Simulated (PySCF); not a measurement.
```xyz
15

C    -2.0012   -0.6393    0.0753
C    -1.6409    0.7979   -0.2722
As    0.0147    1.0202   -1.3490
Si    1.4448   -0.2036    0.0206
N     3.0260    0.1829   -0.5564
H    -2.9519   -0.6839    0.6074
H    -1.2368   -1.0909    0.7057
H    -2.0920   -1.2393   -0.8304
H    -1.5165    1.3830    0.6453
H    -2.4690    1.2564   -0.8240
H    -0.2672   -0.1553   -2.2486
H     1.2252    0.1371    1.4493
H     1.4086   -1.6719   -0.0481
H     3.2280    1.1385   -0.8060
H     3.8238   -0.2238   -0.0963
```

Geometry: GFN2-xTB.

All numbers below come from PBE0/def2-SVPD, SCF density, gas phase in PySCF.

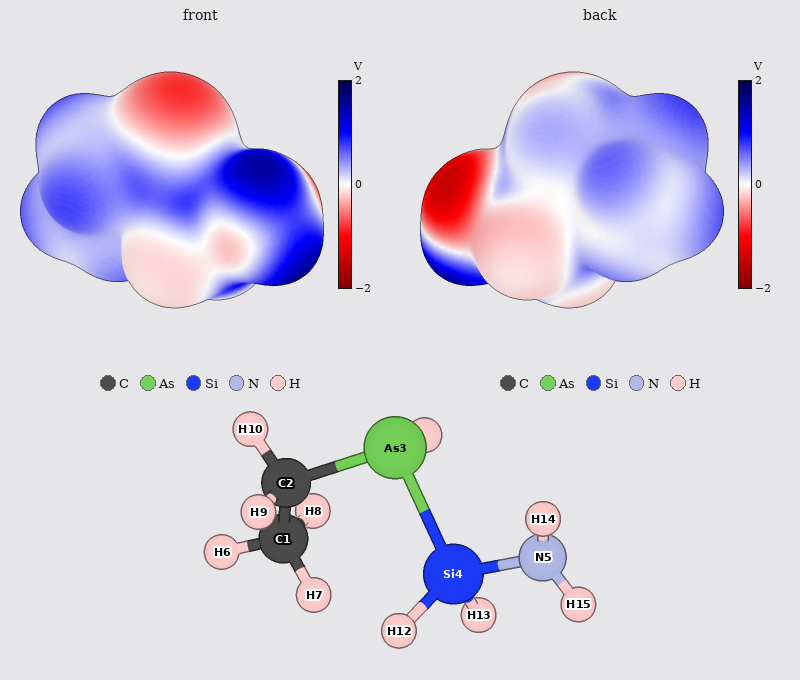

C$_{2}$H$_{10}$AsNSi (SMILES CC[AsH][SiH2]N). The molecular electrostatic potential painted on the density surface at 0.002 e/bohr³, seen from the front and from behind; red is negative and blue positive. The bare structure is drawn below in the same view.

Question: Where is the surface potential most negative and most positive?

Answer: The most negative region (about −1.4 V) lies over N5, the most positive (about +1.6 V) over H14 and H15. N5 is a likely acceptor of a hydrogen bond.

Run time: the TDDFT PBE0/def2-SVPD run behind this (15 atoms in its input) took 58 s of wall time on one thread of Arm Neoverse N1, with a peak memory of 0.84 GiB. The host was shared with other jobs.
